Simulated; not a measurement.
# BeB5: one candidate of a structure search

Aim: relax a trial structure of BeB5 and see where it ends.

Program: an electronic-structure code. Level of theory: DFT PBE, scalar-relativistic, plane waves, PAW. These are calculated values, not measurements.

## (1) Starting point

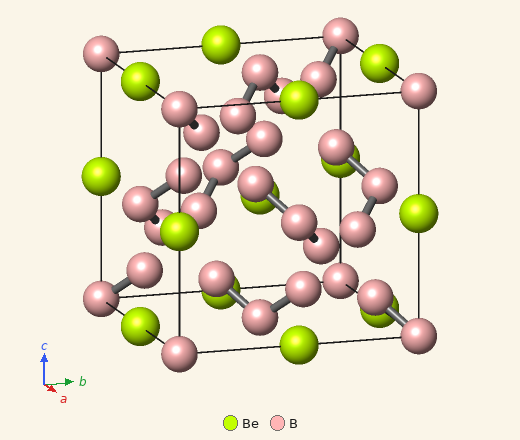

Start, viewed slightly off an axis; beryllium green, boron pink. Atoms on the faces are drawn again on the opposite ones. The cell drawn here is the conventional one.

Coordinates:

```
CELL_PARAMETERS angstrom
0.00000 3.02130 3.02130
3.02130 0.00000 3.02130
3.02130 3.02130 0.00000
ATOMIC_POSITIONS crystal
Be 0.50000 0.50000 0.50000
B 0.86324 0.86324 0.86324
B 0.86324 0.86324 0.41028
B 0.86324 0.41028 0.86324
B 0.41028 0.86324 0.86324
B 0.00000 0.00000 0.00000
```

Recipe of the guess: random cell by space group and Wyckoff sites (F-43m, No. 216). The dimensions are guesses.

## (2) The guess as it stands, on a coarse mesh

Input file input.yaml:

```yaml
crystal:
  lattice:
    - [0.0, 3.02129768, 3.02129768]
    - [3.02129768, 0.0, 3.02129768]
    - [3.02129768, 3.02129768, 0.0]
  atoms:
    - { symbol: Be, position: [0.5, 0.5, 0.5] }
    - { symbol: B, position: [0.86324046, 0.86324046, 0.86324046] }
    - { symbol: B, position: [0.86324046, 0.86324046, 0.41027861] }
    - { symbol: B, position: [0.86324046, 0.41027861, 0.86324046] }
    - { symbol: B, position: [0.41027861, 0.86324046, 0.86324046] }
    - { symbol: B, position: [0.0, 0.0, 0.0] }
basis:
  ecutwfc: 420
kpoints:
  mp_grid: { grid: [6, 6, 6] }
hamiltonian:
  xc: pbe
scf:
  occupations: { method: gaussian, width: 0.1 }
  lower_state_search: "off"
output:
  forces: true
  stress: true
  eigenvalues: true
```

Run with:

```bash
dft run input.yaml --threads 1 --pin off --max-ram 2048MiB --backend cpu --events-out ev --progress --plain --runs-dir out
```

Output, cut to the lines that bear on the results:

```text
[...]
SCF converged after 7 iterations
Free energy (F): -864.509072 eV
[...]
E sigma→0 (E₀):  -864.503279 eV
Entropy (-TS):   -0.011587 eV (-1.931 meV/atom)
Fermi energy:    7.218174 eV
[...]
--- Forces (eV/Å), atoms counted from 1 ---
  atom   1  Be     0.00000000    -0.00000000    -0.00000000
  atom   2  B     -5.01318635    -5.01318635    -5.01318635
  atom   3  B      5.01318635     5.01318635    -5.01318635
  atom   4  B      5.01318635    -5.01318635     5.01318635
  atom   5  B     -5.01318635     5.01318635     5.01318635
  atom   6  B     -0.00000000     0.00000000     0.00000000
[...]
--- Stress (GPa, compression-positive) ---
       17.765014       0.000000      -0.000000
       -0.000000      17.765014       0.000000
       -0.000000       0.000000      17.765014
  P = ⅓ Tr σ = 17.7650 GPa (177.650 kbar)
--- Band table (eV; the first three rows and the last of 16) ---
  k-point 0: bands = ["-7.1020", "-1.8592", "1.1440", "1.1440", "1.1440", "3.6116", "3.6116", "3.6116", "6.4745", "6.4745", "7.5629", "10.0560", "10.0560", "10.0560", "16.6989"]
[...]
```

Wall time 1.3 s (1 thread of Arm Neoverse V2, shared host); peak memory 0.28 GiB.

The probe gives pressure 17.8 GPa, largest force 8.68 eV/Å, gap on this mesh none (metal). A cheap, loose relaxation comes first.

## (3) Coarse relaxation

Changes to input.yaml since step 2:

```diff
@@ -25 +25,6 @@
   eigenvalues: true
+relax:
+  adjacent_minimum: "off"
+  f_tol: 0.04
+  max_steps: 70
+  cell: { stress_tol: 0.4 }
```

Run with:

```bash
dft run input.yaml --threads 1 --pin off --max-ram 2048MiB --backend cpu --events-out ev --progress --plain --runs-dir out
```

Output:

```text
Warning: RAYON_NUM_THREADS=1 ignored (pool sized by the plan → 1); use --threads N
Engine: dft, aarch64-unknown-linux-gnu
Pseudopotentials: kind: paw
Pseudopotential: Be, paw, valence charge 2, recommended cutoff 420 eV (normal), Be.paw
Pseudopotential: B, paw, valence charge 3, recommended cutoff 420 eV (normal), B.paw
Functional definition: PBE
  parameter kappa = 0.804
  parameter beta = 0.06672455060314922
  exchange = pbe_x(kappa = kappa, mu = beta*pi^2/3)
  correlation = pbe_c(beta = beta)
Crystal: 6 atoms, lattice volume = 55.158 Å³
Basis set: ecut = 420 eV, 1067 PW (Γ), exchange–correlation on 60×60×60 points (8 copies of the dense FFT grid, shifted against one another)
Bands: 15, of which v1, the nominal top of the filled ones, is band 9 counted from 1 (8 counted from 0)
Symmetry: 24 space group operations
Space group: F-43m (ITA 216), of the structure as read, at distance tolerance 3.8e-5 Å
k-points: 16 of 216 (time reversal used)
Non-local potential: Be, projectors of the file, l = 0: 2, l = 1: 2, l = 2: 1
Non-local potential: B, projectors of the file, l = 0: 2, l = 1: 2, l = 2: 1
PAW form: soft (Blöchl's): semilocal exchange-correlation on the pseudo side does not see the compensation charge
PAW one-centre angular grid: Be, 110 points (default); XC on 64 Gauss nodes
PAW one-centre angular grid: B, 110 points (default); XC on 64 Gauss nodes
Initial density: superposition of atomic densities (neutral atoms: chi_scale 0, normalization atom), corrected by the library's trained network
Initial wavefunctions: pseudopotential atomic-orbital guess
Functional: x = pbe(κ = 0.804, μ = 0.2195149727645171), c = pbe(β = 0.06672455060314922)
SCF iter   1: F=—  HF=-864.506755 eV  |F-HF|=—  |Δ(HF+E_count)|=         —  Δρ=4.43e-3  dr2=1.51e-2  ethr=1.77e-3  ⟨swp⟩=6.1  Hψ=1564  notcnv=0
preconditioner: auto → none  [insulator: Δε(μ)=0.179 eV  Ē_g=10.207 eV  σ=0.100 eV  W_gap=0.68  n_scr=14 (ndim 8)  ℏωp=20.6 eV  f_vac=0.009  D(μ)=2.34/eV (n_scr^D=14)  ε∞_Penn≈5.1]
SCF iter   2: F=—  HF=-864.508122 eV  |F-HF|=—  |Δ(HF+E_count)|=   1.37e-3  Δρ=2.29e-3  dr2=2.99e-3  ethr=8.87e-5  ⟨swp⟩=2.1  Hψ=461  notcnv=0  defer=1
SCF iter   3: F=—  HF=-864.508460 eV  |F-HF|=—  |Δ(HF+E_count)|=   3.39e-4  Δρ=9.50e-4  dr2=2.79e-4  ethr=1.76e-5  ⟨swp⟩=2.8  Hψ=351  notcnv=0  defer=1
SCF iter   4: F=—  HF=-864.509002 eV  |F-HF|=—  |Δ(HF+E_count)|=   5.42e-4  Δρ=3.00e-4  dr2=3.86e-5  ethr=1.64e-6  ⟨swp⟩=2.2  Hψ=366  notcnv=0  defer=1
SCF iter   5: F=—  HF=-864.509069 eV  |F-HF|=—  |Δ(HF+E_count)|=   6.70e-5  Δρ=7.96e-5  dr2=5.99e-6  ethr=2.27e-7  ⟨swp⟩=2.0  Hψ=354  notcnv=0  defer=1
SCF iter   6: F=—  HF=-864.509071 eV  |F-HF|=—  |Δ(HF+E_count)|=   2.11e-6  Δρ=1.65e-5  dr2=1.57e-7  ethr=3.52e-8  ⟨swp⟩=2.2  Hψ=348  notcnv=0  defer=1
SCF iter   7: F=-864.509072 eV  HF=-864.509072 eV  |F-HF|=6.87e-9  |Δ(HF+E_count)|=   5.21e-7  Δρ=2.46e-6  dr2=5.67e-9  ethr=5.88e-10  ⟨swp⟩=8.9  Hψ=1235  notcnv=0
SCF 1 converged in 7 iterations: F = -864.509072 eV  dr2 = 5.67e-9
relax step   1: F+E_penalty+E_count = -864.50907193 eV  Δ(F+E_penalty+E_count) = +0.000e0 eV  max|allowed force component| = 5.013e0 eV/Å  Δτ_max = 0.0000 Å  P = +17.765 GPa  Ω = 55.158 Å³  (7 SCF iters, dr2 threshold 1.00e-7 eV, accepted)
Crystal: 6 atoms, lattice volume = 56.132 Å³
Initial density: handed on by an earlier stage of this run
Initial wavefunctions: those handed on with the density
SCF iter   1: F=—  HF=-867.010764 eV  |F-HF|=—  |Δ(HF+E_count)|=         —  Δρ=3.49e-2  dr2=1.09e0  ethr=3.10e-3  ⟨swp⟩=6.7  Hψ=1434  notcnv=0
preconditioner: auto → Kerker (q_TF=auto, 2.236 Å⁻¹)  [metal: Δε(μ)=0.073 eV  Ē_g=10.031 eV  σ=0.100 eV  W_gap=0.37  n_scr=14 (ndim 8)  ℏωp=20.4 eV  f_vac=0.010  D(μ)=2.76/eV (n_scr^D=26)]
SCF iter   2: F=—  HF=-866.725347 eV  |F-HF|=—  |Δ(HF+E_count)|=   2.85e-1  Δρ=1.31e-2  dr2=1.55e-1  ethr=3.10e-3  ⟨swp⟩=2.4  Hψ=537  notcnv=0  defer=20
SCF iter   3: F=—  HF=-866.680648 eV  |F-HF|=—  |Δ(HF+E_count)|=   4.47e-2  Δρ=1.66e-3  dr2=1.03e-3  ethr=9.12e-4  ⟨swp⟩=2.4  Hψ=414  notcnv=0  defer=21
SCF iter   4: F=—  HF=-866.680712 eV  |F-HF|=—  |Δ(HF+E_count)|=   6.33e-5  Δρ=2.92e-4  dr2=5.74e-5  ethr=6.07e-6  ⟨swp⟩=2.4  Hψ=362  notcnv=0  defer=21
SCF iter   5: F=—  HF=-866.680772 eV  |F-HF|=—  |Δ(HF+E_count)|=   5.98e-5  Δρ=1.02e-4  dr2=1.33e-5  ethr=3.38e-7  ⟨swp⟩=2.2  Hψ=349  notcnv=0  defer=21
SCF iter   6: F=—  HF=-866.680795 eV  |F-HF|=—  |Δ(HF+E_count)|=   2.29e-5  Δρ=2.99e-5  dr2=9.57e-7  ethr=7.84e-8  ⟨swp⟩=2.1  Hψ=351  notcnv=0  defer=21
SCF iter   7: F=-866.680796 eV  HF=-866.680796 eV  |F-HF|=5.02e-9  |Δ(HF+E_count)|=   1.27e-6  Δρ=4.38e-6  dr2=7.89e-9  ethr=3.53e-9  ⟨swp⟩=9.2  Hψ=1279  notcnv=0
SCF 2 converged in 7 iterations: F = -866.680796 eV  dr2 = 7.89e-9
relax step   2: F+E_penalty+E_count = -866.68079578 eV  Δ(F+E_penalty+E_count) = -2.172e0 eV  max|allowed force component| = 2.580e0 eV/Å  Δτ_max = 0.0797 Å  P = +7.467 GPa  Ω = 56.132 Å³  energy of the carried Pulay correction = -1.219e-3 eV  (7 SCF iters, dr2 threshold 6.00e-7 eV, accepted)
Crystal: 6 atoms, lattice volume = 56.105 Å³
SCF iter   1: F=—  HF=-867.841233 eV  |F-HF|=—  |Δ(HF+E_count)|=         —  Δρ=3.81e-2  dr2=1.46e0  ethr=3.10e-3  ⟨swp⟩=6.5  Hψ=1398  notcnv=0
preconditioner: auto → Kerker (q_TF=auto, 2.236 Å⁻¹)  [metal: Δε(μ)=0.056 eV  Ē_g=10.279 eV  σ=0.100 eV  W_gap=0.29  n_scr=14 (ndim 8)  ℏωp=20.4 eV  f_vac=0.009  D(μ)=2.73/eV (n_scr^D=26)]
SCF iter   2: F=—  HF=-867.457541 eV  |F-HF|=—  |Δ(HF+E_count)|=   3.84e-1  Δρ=1.52e-2  dr2=2.30e-1  ethr=3.10e-3  ⟨swp⟩=2.2  Hψ=519  notcnv=0  defer=19
SCF iter   3: F=—  HF=-867.388469 eV  |F-HF|=—  |Δ(HF+E_count)|=   6.91e-2  Δρ=1.86e-3  dr2=1.58e-3  ethr=1.35e-3  ⟨swp⟩=2.6  Hψ=428  notcnv=0  defer=19
SCF iter   4: F=—  HF=-867.388038 eV  |F-HF|=—  |Δ(HF+E_count)|=   4.31e-4  Δρ=2.86e-4  dr2=5.98e-5  ethr=9.27e-6  ⟨swp⟩=2.1  Hψ=372  notcnv=0  defer=19
SCF iter   5: F=—  HF=-867.388034 eV  |F-HF|=—  |Δ(HF+E_count)|=   4.64e-6  Δρ=6.53e-5  dr2=2.71e-6  ethr=3.52e-7  ⟨swp⟩=2.2  Hψ=380  notcnv=0  defer=19
SCF iter   6: F=-867.388036 eV  HF=-867.388035 eV  |F-HF|=3.19e-7  |Δ(HF+E_count)|=   1.57e-6  Δρ=1.14e-5  dr2=9.12e-8  ethr=3.53e-9  ⟨swp⟩=10.4  Hψ=1424  notcnv=0
SCF 3 converged in 6 iterations: F = -867.388036 eV  dr2 = 9.12e-8
relax step   3: F+E_penalty+E_count = -867.38803570 eV  Δ(F+E_penalty+E_count) = -7.072e-1 eV  max|allowed force component| = 4.169e-1 eV/Å  Δτ_max = 0.0883 Å  P = +7.658 GPa  Ω = 56.105 Å³  energy of the carried Pulay correction = -1.186e-3 eV  (6 SCF iters, dr2 threshold 6.00e-7 eV, accepted)
Crystal: 6 atoms, lattice volume = 58.551 Å³
Basis set: ecut = 420 eV, 1139 PW (Γ), exchange–correlation on 60×60×60 points (8 copies of the dense FFT grid, shifted against one another)
iter 1 solved again at ethr=7.36e-4 eV; its pass at ethr=3.10e-3 eV (dr2=1.25e-1 eV) is discarded
SCF iter   1: F=—  HF=-867.498484 eV  |F-HF|=—  |Δ(HF+E_count)|=         —  Δρ=9.60e-3  dr2=1.25e-1  ethr=7.36e-4  ⟨swp⟩=1.1  Hψ=1580  notcnv=0
preconditioner: auto → LDOS  [metal: Δε(μ)=0.075 eV  Ē_g=9.832 eV  σ=0.100 eV  W_gap=0.40  n_scr=14 (ndim 8)  ℏωp=20.0 eV  f_vac=0.013  D(μ)=2.86/eV (n_scr^D=26)  β→1.0]
SCF iter   2: F=—  HF=-867.456398 eV  |F-HF|=—  |Δ(HF+E_count)|=   4.21e-2  Δρ=4.03e-3  dr2=8.86e-3  ethr=7.32e-4  ⟨swp⟩=2.2  Hψ=467  notcnv=0
SCF iter   3: F=—  HF=-867.457173 eV  |F-HF|=—  |Δ(HF+E_count)|=   7.75e-4  Δρ=1.16e-3  dr2=1.62e-3  ethr=5.21e-5  ⟨swp⟩=2.5  Hψ=401  notcnv=0
SCF iter   4: F=—  HF=-867.457203 eV  |F-HF|=—  |Δ(HF+E_count)|=   2.98e-5  Δρ=4.49e-4  dr2=2.48e-4  ethr=9.54e-6  ⟨swp⟩=2.1  Hψ=352  notcnv=0
SCF iter   5: F=—  HF=-867.457186 eV  |F-HF|=—  |Δ(HF+E_count)|=   1.72e-5  Δρ=6.44e-5  dr2=5.37e-6  ethr=1.46e-6  ⟨swp⟩=2.4  Hψ=372  notcnv=0
SCF iter   6: F=-867.457189 eV  HF=-867.457189 eV  |F-HF|=9.46e-8  |Δ(HF+E_count)|=   2.78e-6  Δρ=8.77e-6  dr2=8.21e-8  ethr=3.53e-9  ⟨swp⟩=7.0  Hψ=1315  notcnv=0
SCF 4 converged in 6 iterations: F = -867.457189 eV  dr2 = 8.21e-8
relax step   4: F+E_penalty+E_count = -867.45718867 eV  Δ(F+E_penalty+E_count) = -6.915e-2 eV  max|allowed force component| = 1.347e-1 eV/Å  Δτ_max = 0.0122 Å  P = +0.585 GPa  Ω = 58.551 Å³  energy of the carried Pulay correction = -4.158e-3 eV  (6 SCF iters, dr2 threshold 6.00e-7 eV, accepted)
Crystal: 6 atoms, lattice volume = 58.823 Å³
iter 1 solved again at ethr=1.86e-5 eV; its pass at ethr=3.10e-3 eV (dr2=3.16e-3 eV) is discarded
SCF iter   1: F=—  HF=-867.460255 eV  |F-HF|=—  |Δ(HF+E_count)|=         —  Δρ=1.73e-3  dr2=3.04e-3  ethr=1.86e-5  ⟨swp⟩=1.0  Hψ=1346  notcnv=0
preconditioner: auto → Kerker (q_TF=auto, 2.218 Å⁻¹)  [metal: Δε(μ)=0.094 eV  Ē_g=9.885 eV  σ=0.100 eV  W_gap=0.48  n_scr=14 (ndim 8)  ℏωp=20.0 eV  f_vac=0.009  D(μ)=2.98/eV (n_scr^D=26)]
SCF iter   2: F=—  HF=-867.459488 eV  |F-HF|=—  |Δ(HF+E_count)|=   7.67e-4  Δρ=6.48e-4  dr2=4.29e-4  ethr=1.79e-5  ⟨swp⟩=2.0  Hψ=354  notcnv=0
preconditioner: auto → none  [insulator: Δε(μ)=0.099 eV  Ē_g=9.889 eV  σ=0.100 eV  W_gap=0.50  n_scr=14 (ndim 8)  ℏωp=20.0 eV  f_vac=0.009  D(μ)=2.97/eV (n_scr^D=26)  ε∞_Penn≈5.1]
SCF iter   3: F=—  HF=-867.459382 eV  |F-HF|=—  |Δ(HF+E_count)|=   1.06e-4  Δρ=8.50e-5  dr2=4.28e-6  ethr=2.53e-6  ⟨swp⟩=2.9  Hψ=386  notcnv=0
SCF iter   4: F=—  HF=-867.459385 eV  |F-HF|=—  |Δ(HF+E_count)|=   3.15e-6  Δρ=3.17e-5  dr2=1.53e-6  ethr=3.53e-9  ⟨swp⟩=7.0  Hψ=1290  notcnv=0
SCF iter   5: F=-867.459385 eV  HF=-867.459385 eV  |F-HF|=1.59e-8  |Δ(HF+E_count)|=   3.80e-7  Δρ=6.92e-6  dr2=2.65e-8  ethr=3.53e-9  ⟨swp⟩=5.1  Hψ=1055  notcnv=0
SCF 5 converged in 5 iterations: F = -867.459385 eV  dr2 = 2.65e-8
relax step   5: F+E_penalty+E_count = -867.45938504 eV  Δ(F+E_penalty+E_count) = -2.196e-3 eV  max|allowed force component| = 1.658e-2 eV/Å  Δτ_max = 0.0037 Å  P = +0.066 GPa  Ω = 58.823 Å³  energy of the carried Pulay correction = -4.481e-3 eV  (5 SCF iters, dr2 threshold 6.00e-7 eV, accepted)
Initial wavefunctions: pseudopotential atomic-orbital guess (no wavefunctions were taken with the density)
iter 1 solved again at ethr=1.21e-5 eV; its pass at ethr=3.10e-3 eV (dr2=2.06e-3 eV) is discarded
SCF iter   1: F=—  HF=-867.466650 eV  |F-HF|=—  |Δ(HF+E_count)|=         —  Δρ=2.01e-4  dr2=2.69e-6  ethr=1.21e-5  ⟨swp⟩=2.1  Hψ=2014  notcnv=0
eigensolver tolerance schedule: the retry pair's looser diagonalisation over-reported the residual by 763.47 of it (diagonalisation noise at an unbounded share of the residual, at the tolerance the schedule requests for it); recorded, not acted on — ethr = c·dr2/N_el stays at c = 1.0e-1
preconditioner: auto → none  [insulator: Δε(μ)=0.102 eV  Ē_g=9.891 eV  σ=0.100 eV  W_gap=0.52  n_scr=14 (ndim 8)  ℏωp=20.0 eV  f_vac=0.008  D(μ)=2.97/eV (n_scr^D=26)  ε∞_Penn≈5.1]
SCF iter   2: F=—  HF=-867.466665 eV  |F-HF|=—  |Δ(HF+E_count)|=   1.51e-5  Δρ=1.02e-4  dr2=6.80e-7  ethr=1.59e-8  ⟨swp⟩=2.2  Hψ=395  notcnv=0
SCF iter   3: F=—  HF=-867.466671 eV  |F-HF|=—  |Δ(HF+E_count)|=   5.24e-6  Δρ=1.51e-5  dr2=1.47e-7  ethr=4.00e-9  ⟨swp⟩=2.1  Hψ=382  notcnv=0
SCF iter   4: F=-867.466671 eV  HF=-867.466671 eV  |F-HF|=6.03e-10  |Δ(HF+E_count)|=   2.82e-8  Δρ=1.95e-6  dr2=1.14e-9  ethr=2.26e-11  ⟨swp⟩=4.4  Hψ=1246  notcnv=0
SCF 6 converged in 4 iterations: F = -867.466671 eV  dr2 = 1.14e-9
relax step   6: F+E_penalty+E_count = -867.46667061 eV  Δ(F+E_penalty+E_count) = -7.286e-3 eV  max|allowed force component| = 1.735e-2 eV/Å  Δτ_max = 0.0000 Å  P = +0.256 GPa  Ω = 58.823 Å³  stress off target by 2.56e-1 GPa  SCF on the basis re-selected at this cell (its energy is not comparable with the rows above)  (4 SCF iters)
basis re-selected at this cell: Δ(F+E_penalty+E_count) = -7.286e-3 eV, ΔP = +0.190 GPa vs the last step (what re-selecting the basis moved, of the pressure what is left beyond the Pulay correction that the steps carried, after the strain that the cell walked since its last selection, with what the two solves' SCF thresholds leave and, on support functions, any second-order correction that the steps lacked; it is no measure of the basis error at this ecutwfc). This SCF's stress stands 2.56e-1 GPa from its target on what of the cell is left free (relax.cell.stress_tol is 4.00e-1 GPa) and its largest allowed force component is 1.73e-2 eV/Å (relax.f_tol is 4.00e-2 eV/Å): within both
SCF converged after 4 iterations
Free energy (F): -867.466671 eV
Harris-Foulkes:  -867.466671 eV  (|F-HF|=6.03e-10)
Internal energy: -867.451837 eV  (E = F + TS)
E sigma→0 (E₀):  -867.459254 eV
Entropy (-TS):   -0.014834 eV (-2.472 meV/atom)
Fermi energy:    6.331065 eV
--- Per-component energies (eV) ---
  E_band       = 3.685180
  E_kinetic    = 258.319601
  E_local      = -272.658787  (includes V_loc(G=0)·N_el)
  E_nonlocal   = 64.487243
  E_hartree    = 87.517821
  E_xc         = -176.940260
  E_vxc        = -206.775718  (∫ρ·V_xc dr)
  E_paw        = -452.433268  (= ΣΔE_a)
  E_vpaw       = -14.723054  (= ΣTr[D̂ρ^β])
  E_aug_tail   = -0.000013  (compensation charges beyond the density's cutoff)
  E_ewald      = -375.744174
  E_smearing   = -0.014834  (= −TS)
  E_closure    = 0.000000  (closes the sum)
  Σ components = -867.466671   (vs F -867.466671, Δ=0.00e0)
--- Forces (eV/Å), atoms counted from 1 ---
  atom   1  Be    -0.00000000    -0.00000000    -0.00000000
  atom   2  B     -0.01734511    -0.01734511    -0.01734511
  atom   3  B      0.01734511     0.01734511    -0.01734511
  atom   4  B      0.01734511    -0.01734511     0.01734511
  atom   5  B     -0.01734511     0.01734511     0.01734511
  atom   6  B      0.00000000     0.00000000     0.00000000
  max |Σ_I F_I| component: 2.13e-16 eV/Å
--- Stress (GPa, compression-positive) ---
        0.256245      -0.000000      -0.000000
       -0.000000       0.256245       0.000000
       -0.000000      -0.000000       0.256245
  P = ⅓ Tr σ = 0.2562 GPa (2.562 kbar)
--- Band table (eV; the first three rows and the last of 16) ---
  k-point 0: bands = ["-8.1413", "-2.8208", "1.4092", "1.4092", "1.4092", "2.1766", "2.1766", "2.1766", "6.0468", "6.0468", "6.2634", "9.5820", "9.5820", "9.5820", "15.9489"]
  k-point 1: bands = ["-7.9954", "-3.0386", "0.2173", "1.0690", "1.0690", "2.5124", "2.5124", "3.2900", "5.9433", "5.9433", "6.9308", "9.5879", "10.3343", "10.3343", "15.3366"]
  k-point 2: bands = ["-7.6461", "-3.5957", "-0.7585", "0.7391", "0.7391", "2.6090", "2.6090", "4.3303", "6.4688", "6.4688", "7.7049", "10.4390", "10.9309", "10.9309", "13.8791"]
  k-point 15: bands = ["-7.1709", "-3.8894", "-1.5065", "-1.0889", "1.3582", "1.6640", "4.3525", "4.8682", "6.6220", "7.6164", "9.6095", "10.5652", "11.0511", "12.6672", "12.7843"]
--- Relaxed structure (5 steps of the walk, 5 accepted, 1 SCFs on fresh bases) ---
  F+E_penalty+E_count = -867.46667061 eV   max|allowed force component| = 1.735e-2 eV/Å   (the final SCF, on the basis selected at the relaxed cell)
  cell:  # Å, volume = 58.8231 Å³
    - [1.4585502444163625e-32, 3.0867819556068636, 3.0867819556068636]
    - [3.0867819556068636, 3.525997446763748e-32, 3.0867819556068636]
    - [3.0867819556068636, 3.0867819556068636, 1.326070571561077e-32]
  atoms:
    - { symbol: Be, position: [0.49999999999999994, 0.49999999999999994, 0.49999999999999994] }
    - { symbol: B, position: [0.8480043607262739, 0.8480043607262744, 0.8480043607262739] }
    - { symbol: B, position: [0.8480043607262742, 0.8480043607262742, 0.4559869178211775] }
    - { symbol: B, position: [0.8480043607262742, 0.4559869178211775, 0.8480043607262742] }
    - { symbol: B, position: [0.45598691782117773, 0.8480043607262739, 0.8480043607262739] }
    - { symbol: B, position: [1.6054830216871412e-17, 1.1437586426234126e-17, 1.2920846089547662e-17] }
```

It took 8.8 s on 1 thread of Arm Neoverse V2, shared host; peak memory 0.31 GiB.

Relaxation path:

```csv
step,energy from step 1 (eV/cell),largest force component (eV/Å),pressure (GPa),volume (Å³)
1,0.0000,5.0132,17.77,55.16
2,-2.1717,2.5796,7.47,56.13
3,-2.8790,0.4169,7.66,56.10
4,-2.9481,0.1347,0.58,58.55
5,-2.9503,0.0166,0.07,58.82
6,-2.9576,0.0173,0.26,58.82
```

Step 1 is the start. Step 6 repeats the geometry before it on a plane-wave basis chosen anew for that cell, so its energy need not be comparable with the rows above.

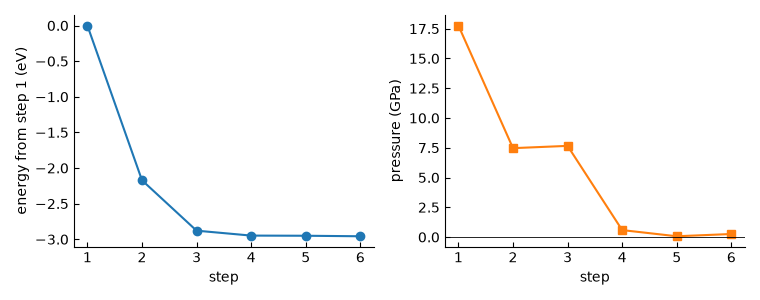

Energy and pressure along the relaxation.

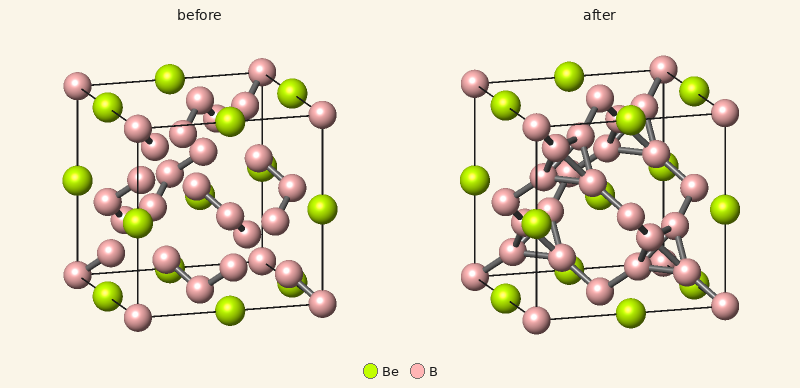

Before and after, at one scale.

Lengths and angles in the start's conventional setting:

|  | before | after | change |
| --- | --- | --- | --- |
| a (Å) | 6.043 | 6.174 | +2.2 % |
| b (Å) | 6.043 | 6.174 | +2.2 % |
| c (Å) | 6.043 | 6.174 | +2.2 % |
| volume (Å³/atom) | 9.19 | 9.80 | +6.6 % |
| shortest distance (Å) | 1.431 | 1.625 | +13.5 % |
| space group (0.01 Å) | F-43m | F-43m | same |

Forces and stress were held to the start's 24 operations: a distortion of lower symmetry was not tested.

[end of part 1 of 2]
